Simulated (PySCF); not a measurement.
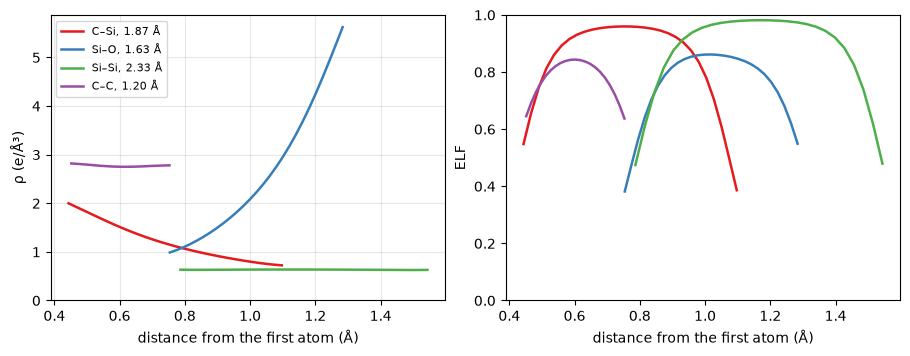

Figure. C$_{2}$H$_{10}$OSi$_{4}$ (SMILES C#C[Si]([SiH3])([SiH3])[SiH2]O). Electron density and ELF along straight lines between neighbouring atoms. The curves leave out the atomic cores.

Geometry: GFN2-xTB.

These are results of PBE0/pcSseg-1, SCF density, gas phase, non-relativistic (PySCF 2.14.0), not measurements.

```xyz
17

C     2.0792    1.3947   -1.5775
C     1.1745    0.9178   -0.9409
Si   -0.1999    0.1348    0.0519
Si   -1.2032    1.9033    1.1898
Si   -1.5671   -0.8514   -1.5705
Si    0.8918   -1.3976    1.4322
O     1.8178   -2.3820    0.5209
H     2.8608    1.8254   -2.1369
H    -0.2991    2.6187    2.0920
H    -2.3127    1.4108    2.0130
H    -1.7674    2.9016    0.2806
H    -2.1685    0.1234   -2.4848
H    -2.6786   -1.5628   -0.9283
H    -0.8690   -1.8312   -2.4066
H     0.0179   -2.3824    2.0619
H     1.7325   -0.7703    2.4613
H     2.4839   -2.0408   -0.0678
```

### Compare the contacts.

C–Si (1.87 Å): ρ at the midpoint is about 0.87 e/Å³; the ELF peaks at about 0.95 between the atoms: localised, covalent bonding.
Si–O (1.63 Å): the density is about 1.2 e/Å³ at the midpoint; the ELF peaks at about 0.85 between the atoms (a shared but strongly polarised pair).
Si–Si (2.33 Å): ρ at the midpoint is about 0.64 e/Å³; the ELF peaks at about 1 between the atoms: a shared electron pair.
C–C (1.20 Å): ρ is about 2.8 e/Å³ halfway; the ELF peaks at about 0.85 between the atoms; a short, multiple covalent bond.

Timing: the PBE0/pcSseg-1 NMR shielding run behind this (17 atoms in its input) took 49 s of wall time on one thread of Arm Neoverse V1, with a peak memory of 0.86 GiB. The host was shared with other jobs, which can slow a run.
